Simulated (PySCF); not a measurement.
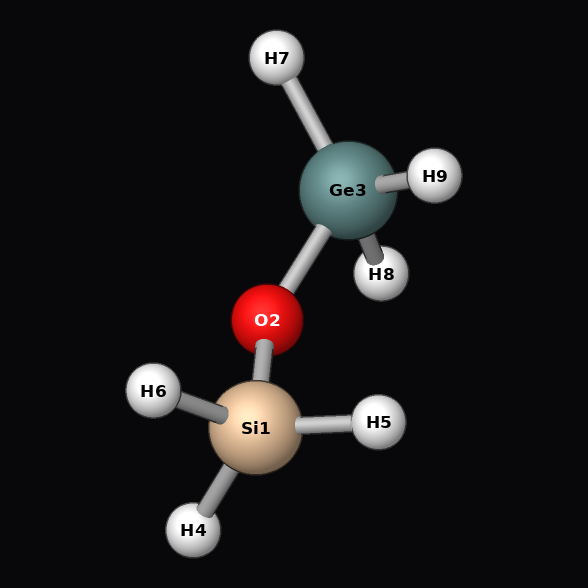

Geometry: a frame of a GFN2-xTB molecular-dynamics simulation, not a minimum. Level of theory: GIAO PBE0/pcSseg-1 NMR shielding, non-relativistic, gas phase (PySCF 2.14.0). Principal shieldings σ11 ≤ σ22 ≤ σ33, span Ω = σ33 − σ11, skew κ = 3(σiso − σ22)/Ω.

Give the shielding tensors of the O atoms.

```json
{"atom": "O2", "σ11": "214.8", "σ22": "374.2", "σ33": "463.8", "σiso": "350.9", "Ω": "249.0", "κ": "−0.28"}
```

Shieldings and span in ppm.

The PBE0/pcSseg-1 NMR shielding run behind this (9 atoms in its input) took 16 s (wall time) on one thread (processor not recorded).
